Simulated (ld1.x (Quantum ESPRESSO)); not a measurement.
**Run report: Ir, pseudopotential generation**

Iridium (Ir, Z = 77), core [Xe] 4f14, reference valence 5d8 6s1 6p0, valence charge 9. Level asked for: PAW potential, revPBE, scalar-relativistic, made with ld1.x (Quantum ESPRESSO) 7.5.

## The input
```
 &input
   title='Ir', zed=77., rel=1, dft='REVPBE', iswitch=3,
   config='[Xe] 4f14 5d8 5f-2 6s1 6p0',
   nld=4, rlderiv=3.75, eminld=-2.0, emaxld=5.0, deld=0.02
 /
 &inputp
   pseudotype=3, lpaw=.true., tm=.true., lloc=-1, rcloc=2.00,
   nlcc=.true.,
   which_augfun='PSQ', rmatch_augfun_nc=.true.,
   file_pseudopw='Ir.UPF', file_wfcaegen='ae.wfc', file_wfcncgen='nc.wfc', file_beta='beta', file_chi='chi', file_wfcusgen='us.wfc'
 /
8
6S  1  0   1.00   0.00  1.50  1.85  0.0
6S  1  0   0.00   0.75  1.50  1.85  0.0
6P  2  1   0.00   0.00  2.60  3.25  0.0
6P  2  1   0.00   5.00  2.60  3.25  0.0
5D  3  2   8.00   0.00  1.45  1.60  0.0
5D  3  2   0.00   0.55  1.45  1.60  0.0
5F  4  3  -2.00   0.05  2.50  3.45  0.0
5F  4  3  -2.00   0.60  2.50  3.45  0.0
 &test
   configts(1)='5d8 6s1 6p0'
 /
```

Run as:
```bash
ld1.x < Ir.in > Ir.out
```

## Output
```
     Program LD1 v.7.5
     --------------------------- All-electron run ----------------------------

     Ir
     scalar relativistic calculation

     atomic number is 77.00
     dft =REVPBE   lsd =0 sic =0 latt =0  beta=0.20 tr2=1.0E-14
     Exchange-correlation= REVPBE
                           (   1   4   4   4   0   0   0)
     mesh =1277 r(mesh) = 100.10249 a.u. xmin = -7.00 dx = 0.01250
     1 Ry =  13.60569312 eV, c = 137.03599908

     n l     nl                  e(Ry)          e(Ha)          e(eV)
     1 0     1S 1( 2.00)     -5596.0359     -2798.0180    -76137.9475
     2 0     2S 1( 2.00)      -978.7591      -489.3796    -13316.6961
     2 1     2P 1( 6.00)      -850.1013      -425.0507    -11566.2175
     3 0     3S 1( 2.00)      -228.7749      -114.3875     -3112.6412
     3 1     3P 1( 6.00)      -191.1629       -95.5814     -2600.9037
     4 0     4S 1( 2.00)       -48.6528       -24.3264      -661.9557
     4 1     4P 1( 6.00)       -36.3207       -18.1603      -494.1676
     3 2     3D 1(10.00)      -149.8166       -74.9083     -2038.3584
     5 0     5S 1( 2.00)        -7.0068        -3.5034       -95.3329
     5 1     5P 1( 6.00)        -3.8386        -1.9193       -52.2270
     4 2     4D 1(10.00)       -21.1874       -10.5937      -288.2698
     4 3     4F 1(14.00)        -4.3694        -2.1847       -59.4493
     5 2     5D 1( 8.00)        -0.3932        -0.1966        -5.3502
     6 0     6S 1( 1.00)        -0.4008        -0.2004        -5.4527
     6 1     6P 1( 0.00)        -0.0648        -0.0324        -0.8812

     final scf error:  3.6E-15 reached in  31 iterations

     Etot =  -35655.880714 Ry,  -17827.940357 Ha, -485122.971023 eV

     Ekin =   39652.103768 Ry,   19826.051884 Ha,  539494.355546 eV
     Encl =  -88502.014239 Ry,  -44251.007119 Ha,-1204131.246496 eV
     Eh   =   13887.152745 Ry,    6943.576372 Ha,  188944.338595 eV
     Exc  =    -693.122988 Ry,    -346.561494 Ha,   -9430.418668 eV

     normalization and overlap integrals

     s(1S/1S) =  1.000000  <r> =   0.0174  <r2> =    0.0004  r(max) =   0.0108
     s(2S/2S) =  1.000000  <r> =   0.0736  <r2> =    0.0064  r(max) =   0.0620
     s(2P/2P) =  1.000000  <r> =   0.0662  <r2> =    0.0054  r(max) =   0.0514
     s(3S/3S) =  1.000000  <r> =   0.1904  <r2> =    0.0415  r(max) =   0.1749
     s(3P/3P) =  1.000000  <r> =   0.1913  <r2> =    0.0424  r(max) =   0.1749
     s(4S/4S) =  1.000000  <r> =   0.4233  <r2> =    0.2022  r(max) =   0.3990
     s(4P/4P) =  1.000000  <r> =   0.4505  <r2> =    0.2307  r(max) =   0.4195
     s(3D/3D) =  1.000000  <r> =   0.1733  <r2> =    0.0352  r(max) =   0.1414
     s(5S/5S) =  1.000000  <r> =   0.9795  <r2> =    1.0773  r(max) =   0.8880
     s(5P/5P) =  1.000000  <r> =   1.1386  <r2> =    1.4693  r(max) =   1.0062
     s(4D/4D) =  1.000000  <r> =   0.4784  <r2> =    0.2647  r(max) =   0.4247
     s(4F/4F) =  1.000000  <r> =   0.5354  <r2> =    0.3515  r(max) =   0.3940
     s(5D/5D) =  1.000000  <r> =   1.7892  <r2> =    3.9196  r(max) =   1.3083
     s(6S/6S) =  1.000000  <r> =   3.0095  <r2> =   10.4637  r(max) =   2.4441
     s(6P/6P) =  1.000000  <r> =   5.2518  <r2> =   33.3442  r(max) =   3.7856

     ------------------------ End of All-electron run ------------------------

     --------------------- Generating PAW atomic setup --------------------

      Generating local potential from pseudized AE potential:
      Matching radius rcloc =   2.0000

      Local pseudo, rcloc= 1.976 Estimated cut-off energy=     6.50 Ry

      Computing core charge for nlcc:

       r > 1.18 : true rho core
       r < 1.18 : rho core = a sin(br)/r    a=  14.66  b=   2.15

      Integrated core pseudo-charge :  11.75
      Wfc-us  6S rcutus= 1.833  Estimated cut-off energy=    34.87 Ry
      Wfc-us  6S rcutus= 1.833  Estimated cut-off energy=    12.47 Ry
      Wfc-us  6P rcutus= 3.258  Estimated cut-off energy=     6.91 Ry
      Wfc-us  6P rcutus= 3.258  Estimated cut-off energy=     8.48 Ry
      Wfc-us  5D rcutus= 1.618  Estimated cut-off energy=    43.37 Ry
      Wfc-us  5D rcutus= 1.618  Estimated cut-off energy=    46.05 Ry
      Wfc-us  5F rcutus= 3.425  Estimated cut-off energy=    11.81 Ry
      Wfc-us  5F rcutus= 3.425  Estimated cut-off energy=    12.26 Ry

     Required augmentation: PSQ   radius:    3.450000

     Q pseudized with Bessel functions
     Expected ecutrho=     208.1508 due to l1=  2   l2=  3

     Estimated PAW energy = -721.643409 Ryd

     The PAW screened D coefficients
     1.56300     0.06151     0.00000     0.00000     0.00000     0.00000
     0.00000     0.00000
     0.06151     0.37154     0.00000     0.00000     0.00000     0.00000
     0.00000     0.00000
     0.00000     0.00000     0.17543     0.55998     0.00000     0.00000
     0.00000     0.00000
     0.00000     0.00000     0.55998     1.75439     0.00000     0.00000
     0.00000     0.00000
     0.00000     0.00000     0.00000     0.00000    -0.71623    -0.53781
     0.00000     0.00000
     0.00000     0.00000     0.00000     0.00000    -0.53781    -0.40177
     0.00000     0.00000
     0.00000     0.00000     0.00000     0.00000     0.00000     0.00000
    -0.00111    -0.00184
     0.00000     0.00000     0.00000     0.00000     0.00000     0.00000
    -0.00184    -0.00071

     The PAW descreened D coefficients (US)
    -2.46690    -0.15775     0.00000     0.00000     0.00000     0.00000
     0.00000     0.00000
    -0.15775     1.12829     0.00000     0.00000     0.00000     0.00000
     0.00000     0.00000
     0.00000     0.00000     0.15821     0.37182     0.00000     0.00000
     0.00000     0.00000
     0.00000     0.00000     0.37182    -2.56589     0.00000     0.00000
     0.00000     0.00000
     0.00000     0.00000     0.00000     0.00000    -0.58100    -0.42554
     0.00000     0.00000
     0.00000     0.00000     0.00000     0.00000    -0.42554    -0.30766
     0.00000     0.00000
     0.00000     0.00000     0.00000     0.00000     0.00000     0.00000
    -0.26020     0.06724
     0.00000     0.00000     0.00000     0.00000     0.00000     0.00000
     0.06724     0.05458

     ------------------- End of pseudopotential generation -------------------

     --------------------------- All-electron run ----------------------------

     Ir
     scalar relativistic calculation

     atomic number is 77.00
     dft = SLA  PW   REVX PBC   lsd =0 sic =0 latt =0  beta=0.20 tr2=1.0E-14
     Exchange-correlation=  SLA  PW   REVX PBC
                           (   1   4   4   4   0   0   0)
     mesh =1277 r(mesh) = 100.10249 a.u. xmin = -7.00 dx = 0.01250
     1 Ry =  13.60569312 eV, c = 137.03599908

     n l     nl                  e(Ry)          e(Ha)          e(eV)
     1 0     1S 1( 2.00)     -5596.0359     -2798.0180    -76137.9475
     2 0     2S 1( 2.00)      -978.7591      -489.3796    -13316.6961
     2 1     2P 1( 6.00)      -850.1013      -425.0507    -11566.2175
     3 0     3S 1( 2.00)      -228.7749      -114.3875     -3112.6412
     3 1     3P 1( 6.00)      -191.1629       -95.5814     -2600.9037
     4 0     4S 1( 2.00)       -48.6528       -24.3264      -661.9557
     4 1     4P 1( 6.00)       -36.3207       -18.1603      -494.1676
     3 2     3D 1(10.00)      -149.8166       -74.9083     -2038.3584
     5 0     5S 1( 2.00)        -7.0068        -3.5034       -95.3329
     5 1     5P 1( 6.00)        -3.8386        -1.9193       -52.2270
     4 2     4D 1(10.00)       -21.1874       -10.5937      -288.2698
     4 3     4F 1(14.00)        -4.3694        -2.1847       -59.4493
     5 2     5D 1( 8.00)        -0.3932        -0.1966        -5.3502
     6 0     6S 1( 1.00)        -0.4008        -0.2004        -5.4527
     6 1     6P 1( 0.00)        -0.0648        -0.0324        -0.8812

     final scf error:  3.6E-15 reached in  31 iterations

     Etot =  -35655.880714 Ry,  -17827.940357 Ha, -485122.971023 eV

     Ekin =   39652.103768 Ry,   19826.051884 Ha,  539494.355546 eV
     Encl =  -88502.014239 Ry,  -44251.007119 Ha,-1204131.246496 eV
     Eh   =   13887.152745 Ry,    6943.576372 Ha,  188944.338595 eV
     Exc  =    -693.122988 Ry,    -346.561494 Ha,   -9430.418668 eV

     normalization and overlap integrals

     s(1S/1S) =  1.000000  <r> =   0.0174  <r2> =    0.0004  r(max) =   0.0108
     s(2S/2S) =  1.000000  <r> =   0.0736  <r2> =    0.0064  r(max) =   0.0620
     s(2P/2P) =  1.000000  <r> =   0.0662  <r2> =    0.0054  r(max) =   0.0514
     s(3S/3S) =  1.000000  <r> =   0.1904  <r2> =    0.0415  r(max) =   0.1749
     s(3P/3P) =  1.000000  <r> =   0.1913  <r2> =    0.0424  r(max) =   0.1749
     s(4S/4S) =  1.000000  <r> =   0.4233  <r2> =    0.2022  r(max) =   0.3990
     s(4P/4P) =  1.000000  <r> =   0.4505  <r2> =    0.2307  r(max) =   0.4195
     s(3D/3D) =  1.000000  <r> =   0.1733  <r2> =    0.0352  r(max) =   0.1414
     s(5S/5S) =  1.000000  <r> =   0.9795  <r2> =    1.0773  r(max) =   0.8880
     s(5P/5P) =  1.000000  <r> =   1.1386  <r2> =    1.4693  r(max) =   1.0062
     s(4D/4D) =  1.000000  <r> =   0.4784  <r2> =    0.2647  r(max) =   0.4247
     s(4F/4F) =  1.000000  <r> =   0.5354  <r2> =    0.3515  r(max) =   0.3940
     s(5D/5D) =  1.000000  <r> =   1.7892  <r2> =    3.9196  r(max) =   1.3083
     s(6S/6S) =  1.000000  <r> =   3.0095  <r2> =   10.4637  r(max) =   2.4441
     s(6P/6P) =  1.000000  <r> =   5.2518  <r2> =   33.3442  r(max) =   3.7856

     ------------------------ End of All-electron run ------------------------

     Computing logarithmic derivative in   3.76205

       Warning: n=1, l=0 expected 0 nodes, found 1
       Setting wfc to zero for this iteration
       (This warning will only be printed once per wavefunction)

       Zero norm: self consistency problem; state:  2 (l=  0, j=0.0)
       Zero norm: self consistency problem; state:  2 (l=  0, j=0.0)
       Zero norm: self consistency problem; state:  2 (l=  0, j=0.0)
       Zero norm: self consistency problem; state:  2 (l=  0, j=0.0)
       Zero norm: self consistency problem; state:  2 (l=  0, j=0.0)
       Zero norm: self consistency problem; state:  2 (l=  0, j=0.0)
       Zero norm: self consistency problem; state:  2 (l=  0, j=0.0)
       Zero norm: self consistency problem; state:  2 (l=  0, j=0.0)
       Zero norm: self consistency problem; state:  2 (l=  0, j=0.0)
       Zero norm: self consistency problem; state:  2 (l=  0, j=0.0)
       Zero norm: self consistency problem; state:  2 (l=  0, j=0.0)
       Zero norm: self consistency problem; state:  2 (l=  0, j=0.0)
       Zero norm: self consistency problem; state:  2 (l=  0, j=0.0)
       Zero norm: self consistency problem; state:  2 (l=  0, j=0.0)
       Zero norm: self consistency problem; state:  2 (l=  0, j=0.0)
       Zero norm: self consistency problem; state:  2 (l=  0, j=0.0)
       Zero norm: self consistency problem; state:  2 (l=  0, j=0.0)
       Zero norm: self consistency problem; state:  2 (l=  0, j=0.0)
       Zero norm: self consistency problem; state:  2 (l=  0, j=0.0)
       Zero norm: self consistency problem; state:  2 (l=  0, j=0.0)
       Zero norm: self consistency problem; state:  2 (l=  0, j=0.0)
       Zero norm: self consistency problem; state:  2 (l=  0, j=0.0)
       Zero norm: self consistency problem; state:  2 (l=  0, j=0.0)

 %%%%%%%%%%%%%%%%%%%%%%%%%%%%%%%%%%%%%%%%%%%%%%%%%%%%%%%%%%%%%%%%%%%%%%%%%%%%%%
     Error in routine run_pseudo (1):
     Errors in PS-KS equation
 %%%%%%%%%%%%%%%%%%%%%%%%%%%%%%%%%%%%%%%%%%%%%%%%%%%%%%%%%%%%%%%%%%%%%%%%%%%%%%

     stopping ...
```

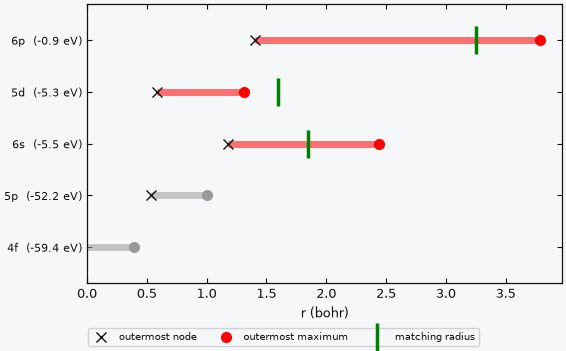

Fig. 1: Outer shells of the all-electron reference atom: each bar runs from the outermost node (or the nucleus) to the outermost maximum of u(r); the tick is the radius chosen for the pseudo-wave. Shells without a tick have no pseudo-wave of their own. Levels, nodes and maxima are from ld1.x, scalar-relativistic.

- Radii against the shells: 6s: 1.85 bohr, between node and maximum; 5d: 1.60 bohr, outside the maximum; 6p: 3.25 bohr, between node and maximum.

## What the run reported

| quantity | value |
| --- | --- |
| outcome | ended with an error |
| hardware | 1 CPU thread, shared host |
| wall time | 1.2 s |

## Diagnosis

The generator stopped with the message “run_pseudo: Errors in PS-KS equation”. In words: the pseudo-atom solver did not find the valence states with the expected number of nodes, which is the usual sign of a ghost state.
